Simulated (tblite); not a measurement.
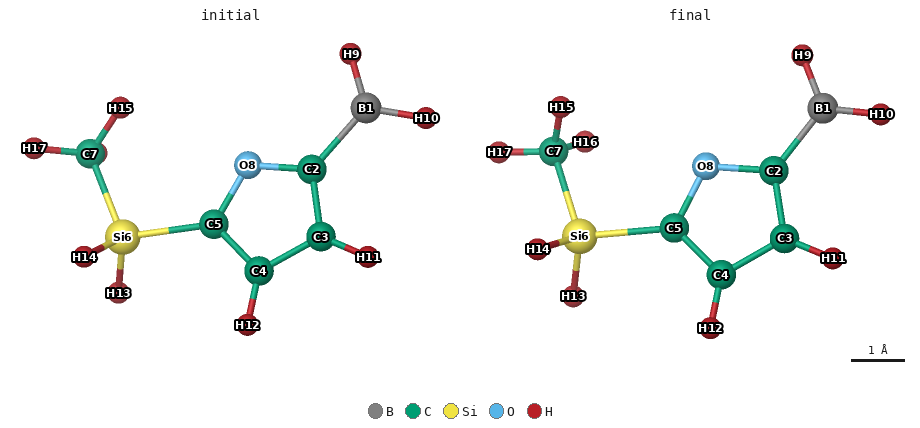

The structure of C5H9BOSi before (left) and after (right) a relaxation, at one scale.

A ball-and-stick model, seen at a tilt.

Computed with GFN2-xTB geometry optimisation, gas phase (tblite). 

### Describe what moved and what it gained.

The energy falls by 34.6 kJ/mol in 96 geometry steps. The atom that moves furthest after the best rigid fit is H16 (0.63 Å). By element the largest moves are H 0.63 Å, B 0.16 Å, Si 0.12 Å, C 0.11 Å, O 0.04 Å. Among the contacts that change: C2–O8 1.302 → 1.362 Å, B1–C2 1.564 → 1.519 Å, C5–Si6 1.845 → 1.880 Å, Si6–C7 1.862 → 1.893 Å. Among the angles between lasting bonds that change: Si6–C5–O8 123.4° → 118.1°, H9–B1–H10 116.3° → 121.3°, B1–C2–C3 127.5° → 131.4°. Among other motions, torsion angles change about Si6–C7 by about 35°.

Cost: the GFN2-xTB geometry optimisation behind this (17 atoms in its input) needed 1.1 s of wall time on one thread of Arm Neoverse N1, with a peak memory of 0.18 GiB. The host was shared with other jobs.
